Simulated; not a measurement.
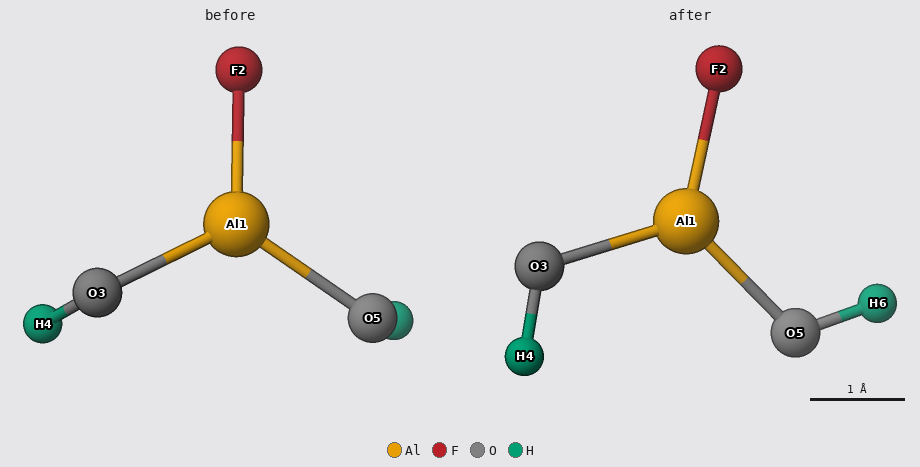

The structure of AlH₂O₂F before (left) and after (right) a relaxation, at one scale.

Style: ball-and-stick. Shown from a free direction.

The run prepares the start of a later molecular dynamics calculation, from a guessed geometry.

Method: RKS PBE/6-31G*.

Input
```yaml
crystal:
  periodic: [false, false, false]
  atoms:
    - { symbol: Al, position_ang: [0.0, 0.0, 0.0] }
    - { symbol: F, position_ang: [0.0, 0.0, 1.69] }
    - { symbol: O, position_ang: [1.5415, 0.0, -0.89] }
    - { symbol: H, position_ang: [1.8414, -0.9519, -1.0449] }
    - { symbol: O, position_ang: [-1.5415, 0.0, -0.89] }
    - { symbol: H, position_ang: [-2.0512, -0.8467, -0.6815] }
basis:
  gaussian: { orbitals: "6-31G*" }
hamiltonian:
  xc: pbe
relax:
  f_tol: 0.02
  max_steps: 40
```

Command:
```bash
dft run input.yaml --threads 1 --pin off --max-ram 2048MiB --backend cpu --events-out ev --progress --plain --runs-dir out
```

Summarise the run.

Answer. The atom that moves furthest after the best rigid fit is H4 (0.62 Å). Largest moves by element: H 0.62 Å, O 0.56 Å, F 0.25 Å, Al 0.22 Å. Near-neighbour distances that change, for instance: Al1–O3 1.780 → 1.715 Å, O3–H4 1.010 → 0.974 Å, Al1–F2 1.690 → 1.663 Å. Bond angles that change, for instance: Al1–O5–H6 109.5° → 117.5°, Al1–O3–H4 109.5° → 115.8°. Among other motions, groups turn about Al1–O3 by about 90°, Al1–O5 by about 60°. The energy falls by 0.428 eV in 7 geometry steps. The largest force component goes from 1.3 to 0.018 eV/Å.

The PBE/6-31G* relaxation behind this (6 atoms in its input) took 7.3 s of wall time on one thread of Intel Xeon 6975P-C (Granite Rapids), with a peak memory of 0.15 GiB. The host was shared, so the time is rough. The program was a development build.
